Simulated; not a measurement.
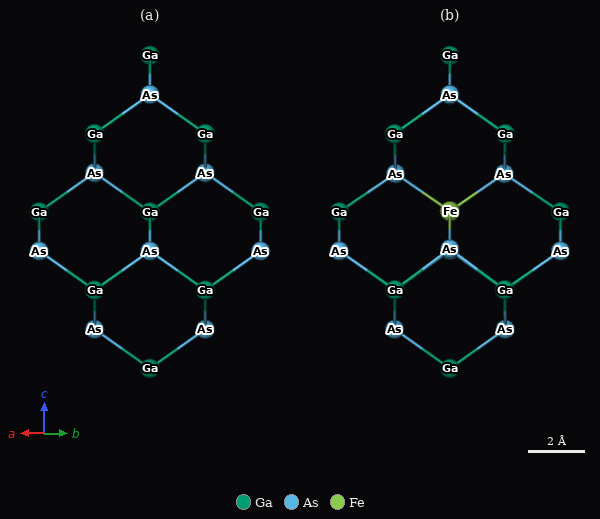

Left: perfect GaAs. Right: the same region with one point defect, after relaxing the atoms in a supercell of 64 sites. The picture is a ball-and-stick view of the atoms within 6.0 Å of one point, in a slice 5.0 Å thick across the line of sight, seen along [110].

All numbers below come from DFT, PBEsol, PAW, plane waves. Settings: plane-wave cutoff 420 eV; k-point mesh 1 × 1 × 1; mesh shifted by (0.25, 0.25, 0.25); collinear spin. Fermi-Dirac smearing of 0.01 eV. The axes drawn are those of the host's conventional cell.

### Which defect is it?

A gallium atom is replaced by iron.

The charge state of the cell is 0.

### What does the relaxation do around it?

In the host the Ga atom has 4 As at 2.45 Å; the Fe atom ends with 4 As at 2.37 to 2.39 Å. Of the host's atoms, an arsenic atom moves furthest from its site, by 0.13 Å. The cell's net moment is 5.00 μB.

The run behind this (64 atoms in its input, 2 SCF iterations) took 12 s (wall time) on one NVIDIA GB200 GPU, with 8 threads of Arm Neoverse V2. The machine was shared, and the program was a development build.
